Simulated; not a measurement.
CH₃BClI

The calculation's input:

```
crystal:
  periodic: [false, false, false]
  atoms:
    - {symbol: B, position_ang: [-0.264363, 0.845228, 0.051676]}
    - {symbol: C, position_ang: [0.531363, -0.474155, -0.071146]}
    - {symbol: Cl, position_ang: [1.212648, -1.265009, 1.310240]}
    - {symbol: I, position_ang: [-1.528194, -1.180104, -0.580737]}
    - {symbol: H, position_ang: [-0.330776, 1.540513, -0.916221]}
    - {symbol: H, position_ang: [-0.659458, 1.186172, 1.122323]}
    - {symbol: H, position_ang: [1.099980, -0.720445, -0.961635]}
basis:
  gaussian: {orbitals: def2-TZVPP}
hamiltonian: {xc: pbe0, dispersion: d4}
output: {orbitals: {seedname: orbitals}}
```

Command:

```sh
dft run in.yaml --threads 2 --pin off --events-out ev --progress --plain --max-ram 4352MiB
```

Geometry: PBE0-D4/def2-TZVP; core potentials replace the inner electrons of I.

The calculation used RKS PBE0-D4/def2-TZVPP.

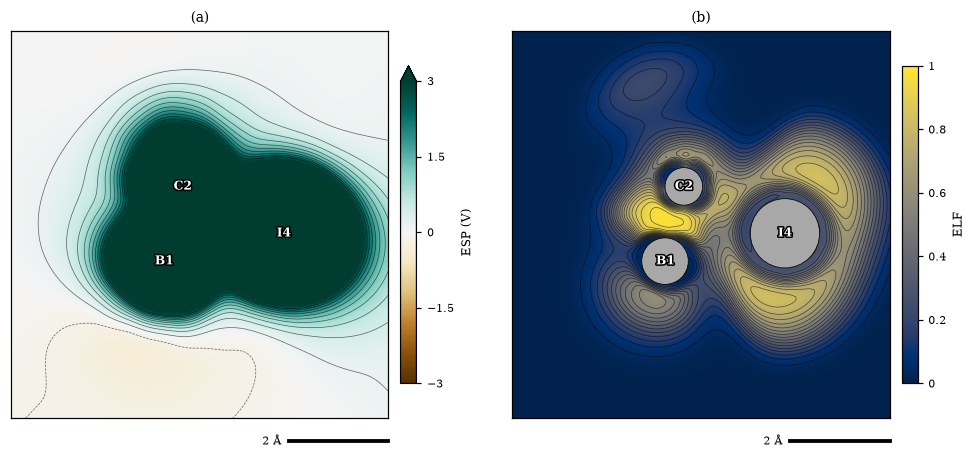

Figure 1. (a) molecular electrostatic potential; (b) ELF on the plane of atoms B1, C2 and I4. Grey discs cover the atomic cores in the ELF map.

Question: Read the bonding off the picture.

Answer:
- Atoms in the plane: B, C and I.
- C–B (1.55 Å): the ELF peaks at about 0.95 between the atoms: a covalent bond.
- C–I (2.24 Å): the ELF peaks at about 0.75 between the atoms; localised, covalent bonding.
- B–I (2.47 Å): the ELF reaches about 0.55 near the midpoint.
- The ELF also peaks beside I4, away from the bonds: lone-pair regions.
- In this plane, outside the dense part of the molecule, the potential is most negative (−0.4 V) near H6, which lies off the plane.

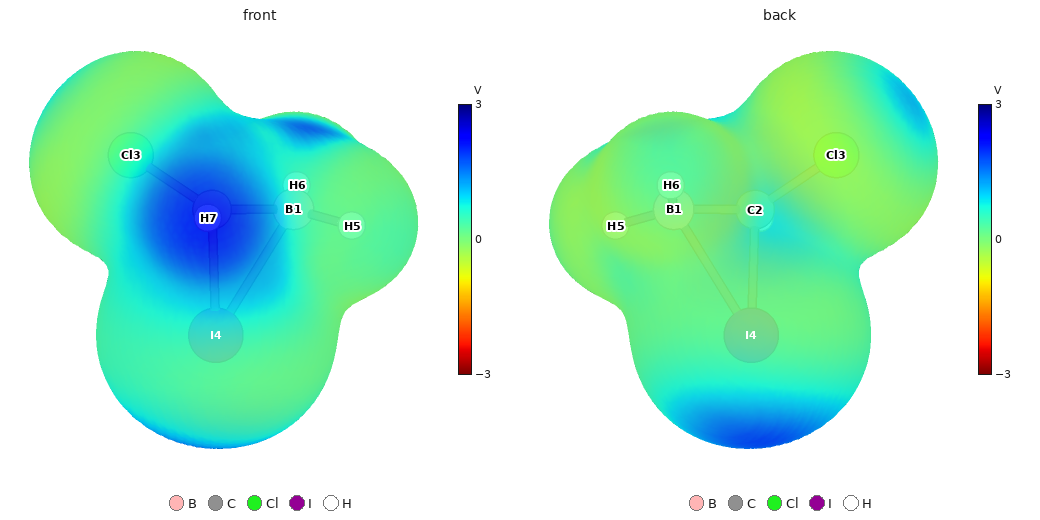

Figure 2. The molecular electrostatic potential painted on the density surface at 0.004 e/bohr³, seen from the front and from behind; the colour scale runs from red (negative) to blue (positive).

Question: Where is the surface potential most negative and most positive?

Answer: The most negative region (about −0.4 V, or −9 kcal/mol for a unit charge) lies over Cl3, the most positive (about +2.1 V, or +48 kcal/mol for a unit charge) over H7. Cl3 shows a σ-hole: about +1.1 V, or +25 kcal/mol for a unit charge at the tip opposite its bond, against about −0.2 V on its flanks.

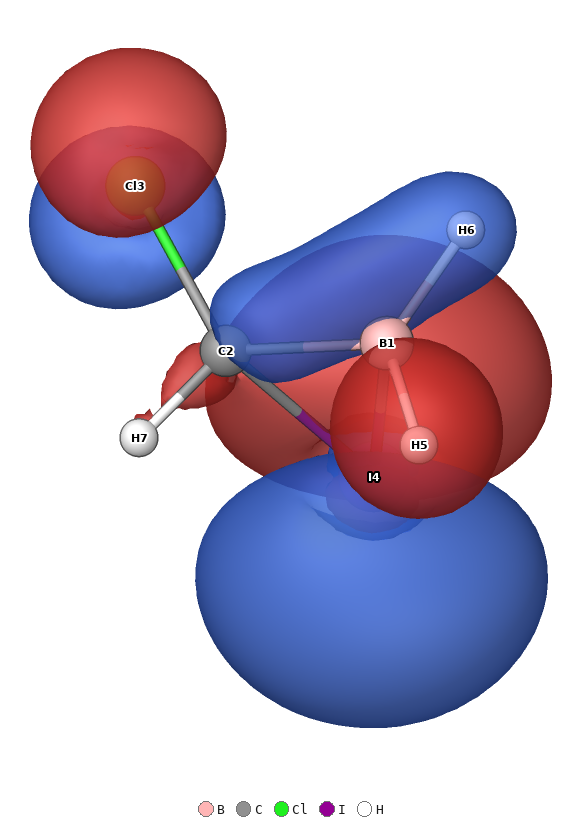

Figure 3. One frontier orbital at ±0.08 Å⁻³ᐟ² (red and blue are the two phases), seen at a tilt.

Question: Which orbital is it: HOMO or LUMO?

Answer: The HOMO, at −7.93 eV. It lies mainly on I4 (about 80 %) and Cl3 (about 10 %); largely a lone pair of I4.

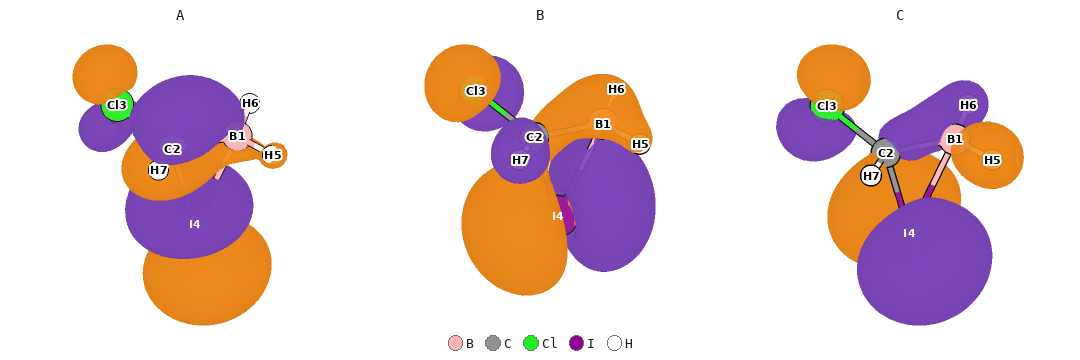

Figure 4. Three frontier orbitals at ±0.08 Å⁻³ᐟ² (orange and purple are the two phases), in no order.

Question: Order the three orbitals by energy and name them.

Answer: B is the HOMO−1 (−8.28 eV). Its weight (Hirshfeld) is mainly on I4 (about 75 %), Cl3 (about 10 %) and B1 (about 5 %); largely a lone pair of I4. C is the HOMO (−7.93 eV). Its weight (Hirshfeld) is mainly on I4 (about 80 %) and Cl3 (about 10 %); largely a lone pair of I4. A is the LUMO (−2.08 eV). By Hirshfeld shares it lies mainly on I4 (about 50 %), C2 (about 30 %), Cl3 (about 10 %) and B1 (about 5 %).

Question: What is the HOMO–LUMO gap?

Answer: 5.85 eV between the orbital energies.

Run time: the PBE0-D4/def2-TZVPP single point behind this (7 atoms in its input) took 4.1 s on 2 threads of Arm Neoverse V1. The host was shared with other jobs. The program was a development build.
